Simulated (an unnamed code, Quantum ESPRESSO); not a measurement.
# Complex bands of TlCl, caesium chloride type, lattice constant set to 3.851 Å, part 2 of 4

How good a tunnel barrier is TlCl, caesium chloride type, lattice constant set to 3.851 Å?

Quantum ESPRESSO 7.5; plane-wave DFT, LDA, GBRV ultrasoft pseudopotentials; cross-check by the unnamed code with PAW datasets.

So far. Step 2 (SCF with pw.x): The run needed 9 iterations to bring the estimated error under 1e-09 Ry.

The structure was built from a prototype and need not be the compound's stable phase.

## 3. Complex bands with pwcond.x

Level of this step: complex band structure by pwcond; plane-wave DFT, LDA, GBRV ultrasoft pseudopotentials (Quantum ESPRESSO).

ikind = 0 solves one period of the crystal for all kz, real and complex, at each energy and k across. ewind and epsproj trim the two-dimensional plane-wave basis; nz1 sets the subslabs.

cbs.in

```
&inputcond
  outdir = './out'
  prefixl = 'scf'
  band_file = 'cbs'
  ikind = 0
  ewind = 4.0
  epsproj = 1e-05
  nz1 = 7
  energy0 = 7.44
  denergy = -0.24
/
4
  0.00000000 0.00000000 1.00000000
  0.50000000 0.00000000 1.00000000
  0.50000000 0.50000000 1.00000000
  0.25000000 0.00000000 1.00000000
40
```

Run with:

```console
$ OMP_NUM_THREADS=1 mpirun -n 2 pwcond.x -in cbs.in > cbs.out
```

Output:

```text
[banner, memory and clock lines left out]
Program PWCOND v.7.5 starts

          URL

     ./out/scf.save/

     IMPORTANT: XC functional enforced from input :
     Exchange-correlation= PZ
                           (   1   1   0   0   0   0   0)
     Any further DFT definition will be discarded
     Please, verify this is what you really want

     Check: negative core charge=   -0.000007

     negative rho (up, down):  6.566E-02 0.000E+00
     Reading collected, re-writing distributed wavefunctions

===== INPUT FILE containing the left lead =====

     GEOMETRY:

     lattice parameter (alat)  =       7.2773  a.u.
     the volume                =     385.4048 (a.u.)^3
     the cross section         =      52.9596 (a.u.)^2
     l of the unit cell        =       1.0000 (alat)
     number of atoms/cell      =            2
     number of atomic types    =            2

     crystal axes: (cart. coord. in units of alat)
               a(1) = (  1.0000  0.0000  0.0000 )
               a(2) = (  0.0000  1.0000  0.0000 )
               a(3) = (  0.0000  0.0000  1.0000 )

   Cartesian axes

     site n.     atom                  positions (alat units)
          1        Tl     tau(  1)=(  0.0000  0.0000  1.0000  )
          2        Cl     tau(  2)=(  0.5000  0.5000  0.5000  )

     nr1s                      =           30
     nr2s                      =           30
     nr3s                      =           30
     nr1sx                     =           30
     nr2sx                     =           30
     nr3sx                     =           30
     nr1                       =           36
     nr2                       =           36
     nr3                       =           36
     nr1x                      =           36
     nr2x                      =           36
     nr3x                      =           36

 _______________________________
  Radii of nonlocal spheres:

     type       ibeta     ang. mom.          radius (alat units)
       Tl         1         0                    0.3233
       Tl         2         0                    0.3233
       Tl         3         1                    0.3233
       Tl         4         1                    0.3233
       Tl         5         2                    0.3233
       Tl         6         2                    0.3233
       Cl         1         0                    0.1794
       Cl         2         0                    0.1794
       Cl         3         1                    0.1794
       Cl         4         1                    0.1794
       Cl         5         2                    0.1794
       Cl         6         2                    0.1794
----- General information -----

----- Complex band structure calculation -----

     nrx                       =           30
     nry                       =           30
     nz1                       =            7

     energy0               =         7.4E+00
     denergy               =        -2.4E-01
     nenergy               =         40
     ecut2d                =         4.0E+01
     ewind                 =         4.0E+00
     epsproj               =         1.0E-05

     number of k_|| points=    4
                       cryst. coord.
        k(    1) = (   0.0000000   0.0000000), wk =   0.2500000
        k(    2) = (   0.5000000   0.0000000), wk =   0.2500000
        k(    3) = (   0.5000000   0.5000000), wk =   0.2500000
        k(    4) = (   0.2500000   0.0000000), wk =   0.2500000
----- Information about left lead -----

     nocros                   =           18
     noins                    =           18
     norb                     =           54
     norbf                    =           54
     nrz                      =           30

      iorb      type   ibeta   ang. mom.   m       position (alat)
        1        1       1        0        1   taunew(   1)=(  0.0000  0.0000  0.0000)
        2        1       2        0        1   taunew(   2)=(  0.0000  0.0000  0.0000)
        3        1       3        1        1   taunew(   3)=(  0.0000  0.0000  0.0000)
        4        1       3        1        2   taunew(   4)=(  0.0000  0.0000  0.0000)
        5        1       3        1        3   taunew(   5)=(  0.0000  0.0000  0.0000)
        6        1       4        1        1   taunew(   6)=(  0.0000  0.0000  0.0000)
        7        1       4        1        2   taunew(   7)=(  0.0000  0.0000  0.0000)
        8        1       4        1        3   taunew(   8)=(  0.0000  0.0000  0.0000)
        9        1       5        2        1   taunew(   9)=(  0.0000  0.0000  0.0000)
       10        1       5        2        2   taunew(  10)=(  0.0000  0.0000  0.0000)
       11        1       5        2        3   taunew(  11)=(  0.0000  0.0000  0.0000)
       12        1       5        2        4   taunew(  12)=(  0.0000  0.0000  0.0000)
       13        1       5        2        5   taunew(  13)=(  0.0000  0.0000  0.0000)
       14        1       6        2        1   taunew(  14)=(  0.0000  0.0000  0.0000)
       15        1       6        2        2   taunew(  15)=(  0.0000  0.0000  0.0000)
       16        1       6        2        3   taunew(  16)=(  0.0000  0.0000  0.0000)
       17        1       6        2        4   taunew(  17)=(  0.0000  0.0000  0.0000)
       18        1       6        2        5   taunew(  18)=(  0.0000  0.0000  0.0000)
       19        2       1        0        1   taunew(  19)=(  0.5000  0.5000  0.5000)
       20        2       2        0        1   taunew(  20)=(  0.5000  0.5000  0.5000)
       21        2       3        1        1   taunew(  21)=(  0.5000  0.5000  0.5000)
       22        2       3        1        2   taunew(  22)=(  0.5000  0.5000  0.5000)
       23        2       3        1        3   taunew(  23)=(  0.5000  0.5000  0.5000)
       24        2       4        1        1   taunew(  24)=(  0.5000  0.5000  0.5000)
       25        2       4        1        2   taunew(  25)=(  0.5000  0.5000  0.5000)
       26        2       4        1        3   taunew(  26)=(  0.5000  0.5000  0.5000)
       27        2       5        2        1   taunew(  27)=(  0.5000  0.5000  0.5000)
       28        2       5        2        2   taunew(  28)=(  0.5000  0.5000  0.5000)
       29        2       5        2        3   taunew(  29)=(  0.5000  0.5000  0.5000)
       30        2       5        2        4   taunew(  30)=(  0.5000  0.5000  0.5000)
       31        2       5        2        5   taunew(  31)=(  0.5000  0.5000  0.5000)
       32        2       6        2        1   taunew(  32)=(  0.5000  0.5000  0.5000)
       33        2       6        2        2   taunew(  33)=(  0.5000  0.5000  0.5000)
       34        2       6        2        3   taunew(  34)=(  0.5000  0.5000  0.5000)
       35        2       6        2        4   taunew(  35)=(  0.5000  0.5000  0.5000)
       36        2       6        2        5   taunew(  36)=(  0.5000  0.5000  0.5000)
       37        1       1        0        1   taunew(  37)=(  0.0000  0.0000  1.0000)
       38        1       2        0        1   taunew(  38)=(  0.0000  0.0000  1.0000)
       39        1       3        1        1   taunew(  39)=(  0.0000  0.0000  1.0000)
       40        1       3        1        2   taunew(  40)=(  0.0000  0.0000  1.0000)
       41        1       3        1        3   taunew(  41)=(  0.0000  0.0000  1.0000)
       42        1       4        1        1   taunew(  42)=(  0.0000  0.0000  1.0000)
       43        1       4        1        2   taunew(  43)=(  0.0000  0.0000  1.0000)
       44        1       4        1        3   taunew(  44)=(  0.0000  0.0000  1.0000)
       45        1       5        2        1   taunew(  45)=(  0.0000  0.0000  1.0000)
       46        1       5        2        2   taunew(  46)=(  0.0000  0.0000  1.0000)
       47        1       5        2        3   taunew(  47)=(  0.0000  0.0000  1.0000)
       48        1       5        2        4   taunew(  48)=(  0.0000  0.0000  1.0000)
       49        1       5        2        5   taunew(  49)=(  0.0000  0.0000  1.0000)
       50        1       6        2        1   taunew(  50)=(  0.0000  0.0000  1.0000)
       51        1       6        2        2   taunew(  51)=(  0.0000  0.0000  1.0000)
       52        1       6        2        3   taunew(  52)=(  0.0000  0.0000  1.0000)
       53        1       6        2        4   taunew(  53)=(  0.0000  0.0000  1.0000)
       54        1       6        2        5   taunew(  54)=(  0.0000  0.0000  1.0000)
    k slab    z(k)  z(k+1)     crossing(iorb=1,norb)
    1   0.0000 0.0333 0.0333   111111111111111111000000000000000000000000000000000000
    2   0.0333 0.0667 0.0333   111111111111111111000000000000000000000000000000000000
    3   0.0667 0.1000 0.0333   111111111111111111000000000000000000000000000000000000
    4   0.1000 0.1333 0.0333   111111111111111111000000000000000000000000000000000000
    5   0.1333 0.1667 0.0333   111111111111111111000000000000000000000000000000000000
    6   0.1667 0.2000 0.0333   111111111111111111000000000000000000000000000000000000
    7   0.2000 0.2333 0.0333   111111111111111111000000000000000000000000000000000000
    8   0.2333 0.2667 0.0333   111111111111111111000000000000000000000000000000000000
    9   0.2667 0.3000 0.0333   111111111111111111000000000000000000000000000000000000
   10   0.3000 0.3333 0.0333   111111111111111111111111111111111111000000000000000000
   11   0.3333 0.3667 0.0333   000000000000000000111111111111111111000000000000000000
   12   0.3667 0.4000 0.0333   000000000000000000111111111111111111000000000000000000
   13   0.4000 0.4333 0.0333   000000000000000000111111111111111111000000000000000000
   14   0.4333 0.4667 0.0333   000000000000000000111111111111111111000000000000000000
   15   0.4667 0.5000 0.0333   000000000000000000111111111111111111000000000000000000
   16   0.5000 0.5333 0.0333   000000000000000000111111111111111111000000000000000000
   17   0.5333 0.5667 0.0333   000000000000000000111111111111111111000000000000000000
   18   0.5667 0.6000 0.0333   000000000000000000111111111111111111000000000000000000
   19   0.6000 0.6333 0.0333   000000000000000000111111111111111111000000000000000000
   20   0.6333 0.6667 0.0333   000000000000000000111111111111111111000000000000000000
   21   0.6667 0.7000 0.0333   000000000000000000111111111111111111111111111111111111
   22   0.7000 0.7333 0.0333   000000000000000000000000000000000000111111111111111111
   23   0.7333 0.7667 0.0333   000000000000000000000000000000000000111111111111111111
   24   0.7667 0.8000 0.0333   000000000000000000000000000000000000111111111111111111
   25   0.8000 0.8333 0.0333   000000000000000000000000000000000000111111111111111111
   26   0.8333 0.8667 0.0333   000000000000000000000000000000000000111111111111111111
   27   0.8667 0.9000 0.0333   000000000000000000000000000000000000111111111111111111
   28   0.9000 0.9333 0.0333   000000000000000000000000000000000000111111111111111111
   29   0.9333 0.9667 0.0333   000000000000000000000000000000000000111111111111111111
   30   0.9667 1.0000 0.0333   000000000000000000000000000000000000111111111111111111
 ngper, shell number =          177          27
 ngper, n2d =          177          91
---  E-Ef =    7.4400000  k =    0.0000000   0.0000000
---  ie =          1  ik =          1
 Nchannels of the left tip =            3
 Right moving states:
   k1(2pi/a)   k2(2pi/a)   E-Ef (eV)
  -0.0170856  -0.0000000   7.4400000
  -0.1191832  -0.0000000   7.4400000
  -0.1191832  -0.0000000   7.4400000
 Left moving states:
   k1(2pi/a)   k2(2pi/a)   E-Ef (eV)
   0.0170857  -0.0000000   7.4400000
   0.1191831  -0.0000000   7.4400000
   0.1191831  -0.0000000   7.4400000

---  E-Ef =    7.2000000  k =    0.0000000   0.0000000
---  ie =          2  ik =          1
 Nchannels of the left tip =            3
 Right moving states:
   k1(2pi/a)   k2(2pi/a)   E-Ef (eV)
  -0.0381303  -0.0000000   7.2000000
  -0.1942423  -0.0000000   7.2000000
  -0.1942423  -0.0000000   7.2000000
 Left moving states:
   k1(2pi/a)   k2(2pi/a)   E-Ef (eV)
   0.0381304  -0.0000000   7.2000000
   0.1942422  -0.0000000   7.2000000
   0.1942422  -0.0000000   7.2000000
[... further energies and points left out ...]
---  E-Ef =   -1.6800000  k =    0.2500000   0.0000000
---  ie =         39  ik =          4
 Nchannels of the left tip =            1
 Right moving states:
   k1(2pi/a)   k2(2pi/a)   E-Ef (eV)
  -0.1083694  -0.0000000  -1.6800000
 Left moving states:
   k1(2pi/a)   k2(2pi/a)   E-Ef (eV)
   0.1083694  -0.0000000  -1.6800000

---  E-Ef =   -1.9200000  k =    0.2500000   0.0000000
---  ie =         40  ik =          4
 Nchannels of the left tip =            1
 Right moving states:
   k1(2pi/a)   k2(2pi/a)   E-Ef (eV)
  -0.1603495  -0.0000000  -1.9200000
 Left moving states:
   k1(2pi/a)   k2(2pi/a)   E-Ef (eV)
   0.1603495  -0.0000000  -1.9200000

Note: The following floating-point exceptions are signalling: IEEE_UNDERFLOW_FLAG IEEE_DENORMAL
Note: The following floating-point exceptions are signalling: IEEE_UNDERFLOW_FLAG IEEE_DENORMAL
```

Numbers from this step:

```
peak of the smallest κ at the zone centre : 0.155 Å⁻¹
energy of the peak at the zone centre     : 0.72 eV
peak of the smallest κ at (1/2, 0)        : 0.232 Å⁻¹
peak of the smallest κ at (1/2, 1/2)      : 0.31 Å⁻¹
peak of the smallest κ at (1/4, 0)        : 0.453 Å⁻¹
```

K across = (0, 0) in the cell's reciprocal vectors; values within 0.0025 1/Å of each other count once, columns are sorted by size at each energy, a dash where no further value was kept. Im kz of the slowest decaying states against energy, zero at the highest filled level of the SCF mesh:

```tsv
energy (eV)	decay 1 (Å⁻¹)	decay 2 (Å⁻¹)	decay 3 (Å⁻¹)
-0.96	0.15	0.604	1.43
0.00	0.014	0.555	0.627
0.96	0.155	0.631	0.643
1.92	0.622	0.663	1.32
2.88	0.601	0.645	1.27
4.08	0.561	0.576	1.19
5.04	0.475	0.517	1.04
6.00	0.276	0.46	0.824
6.96	0.388	0.537	0.954
```

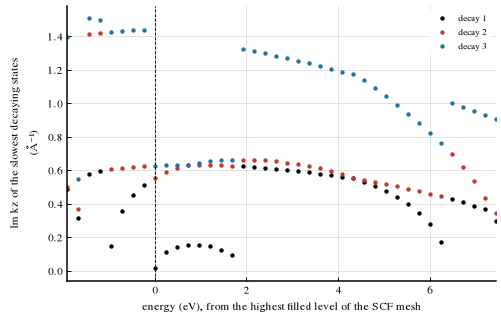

Im kz of the slowest decaying states, plotted against energy.

K across = (0, 0) in the cell's reciprocal vectors. The Re kz of states that move upwards by energy, zero at the highest filled level of the SCF mesh:

```tsv
energy (eV)	channel 1 (Å⁻¹)	channel 2 (Å⁻¹)	channel 3 (Å⁻¹)
-0.96	0.424	-	-
0.00	-	-	-
0.96	-	-	-
1.92	-0.784	-	-
2.88	-0.583	-	-
4.08	-0.429	-	-
5.04	-0.318	-	-
6.00	-0.210	-	-
6.96	-0.420	-0.420	-0.0944
```

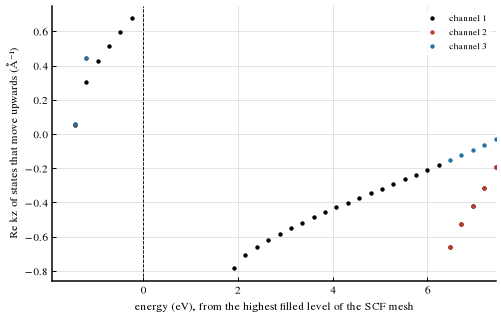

Re kz of states that move upwards against energy.

K across = (1/2, 0) in the cell's reciprocal vectors; values within 0.0025 1/Å of each other count once, columns are sorted by size at each energy, a dash where no further value was kept. The Im kz of the slowest decaying states by energy, zero at the highest filled level of the SCF mesh:

```tsv
energy (eV)	decay 1 (Å⁻¹)	decay 2 (Å⁻¹)	decay 3 (Å⁻¹)
-1.92	1.14	1.21	1.29
-1.20	0.805	1.09	1.10
-0.48	0.183	0.922	1.05
0.00	0.011	0.223	1.02
0.24	0.192	0.23	1.00
0.96	0.215	0.384	0.948
1.68	0.121	0.526	0.891
2.40	0.701	0.834	0.862
3.12	0.776	0.791	0.962
3.84	0.637	0.708	0.718
4.56	0.242	0.609	0.661
5.28	0.187	0.481	0.603
6.00	0.244	0.287	0.541
6.72	0.152	0.249	0.469
7.44	0.209	0.23	0.381
```

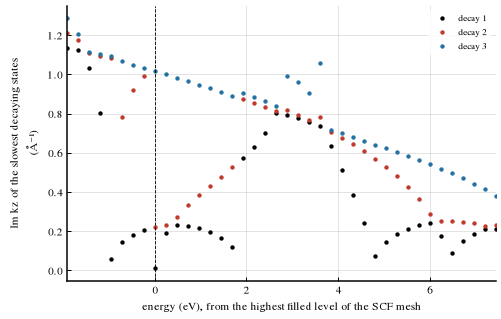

Im kz of the slowest decaying states against energy.

K across = (1/2, 1/2) in the cell's reciprocal vectors; values within 0.0025 1/Å of each other count once, columns are sorted by size at each energy, a dash where no further value was kept. Im kz of the slowest decaying states against energy, zero at the highest filled level of the SCF mesh:

```tsv
energy (eV)	decay 1 (Å⁻¹)	decay 2 (Å⁻¹)	decay 3 (Å⁻¹)
-0.96	0.01	0.303	0.345
0.00	0.307	0.381	0.388
0.96	0.263	0.342	0.473
1.92	0.161	0.218	0.505
2.88	0.51	1.39	1.56
4.08	0.488	1.32	1.52
5.04	0.171	0.451	1.26
6.00	0.313	0.394	1.20
6.96	0.308	0.373	1.12
```

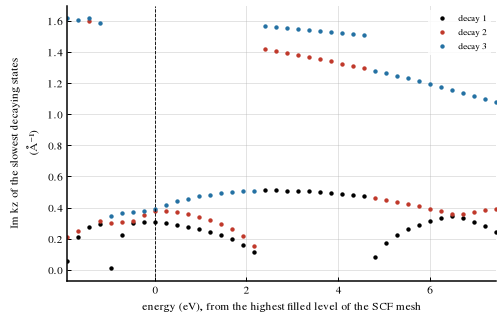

Im kz of the slowest decaying states against energy.

K across = (1/4, 0) in the cell's reciprocal vectors; values within 0.0025 1/Å of each other count once, columns are sorted by size at each energy, a dash where no further value was kept. Table of Im kz of the slowest decaying states by energy, zero at the highest filled level of the SCF mesh:

```tsv
energy (eV)	decay 1 (Å⁻¹)	decay 2 (Å⁻¹)	decay 3 (Å⁻¹)
-1.92	0.154	0.688	1.09
-1.44	0.164	0.433	1.05
-0.72	0.448	0.969	1.28
-0.24	0.184	0.641	0.909
0.00	0.264	0.692	0.877
0.24	0.318	0.73	0.843
0.72	0.392	0.774	0.782
1.44	0.447	0.682	0.821
1.92	0.453	0.634	0.831
2.40	0.437	0.591	0.832
3.12	0.295	0.408	0.522
3.60	0.457	0.514	0.804
4.08	0.328	0.531	0.783
4.80	0.267	0.493	0.738
5.28	0.086	0.256	0.699
5.76	0.493	0.649	0.654
6.24	0.542	0.582	0.618
6.96	0.172	0.352	0.489
7.44	0.088	0.423	0.428
```

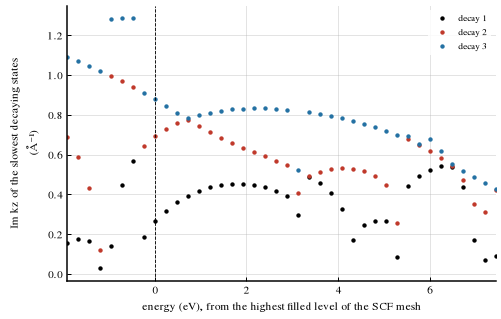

Im kz of the slowest decaying states against energy.

(Continued in part 3 of 4.)

[Logs are printed without paths, hosts, clocks, repeated set-up lines and the standing remarks that a program may print on its own settings, such as how far it seeks lower states.]

[Hosts, paths, dates, database ids (printed as entryN), source tags and the programs' standing remarks are cut or masked in the printed files.]

[Maps of the electrostatic potential energy from the unnamed code leave out the sawtooth potential of an applied field or a dipole correction, so their vacuum need not be flat; planar profiles and work functions include it.]
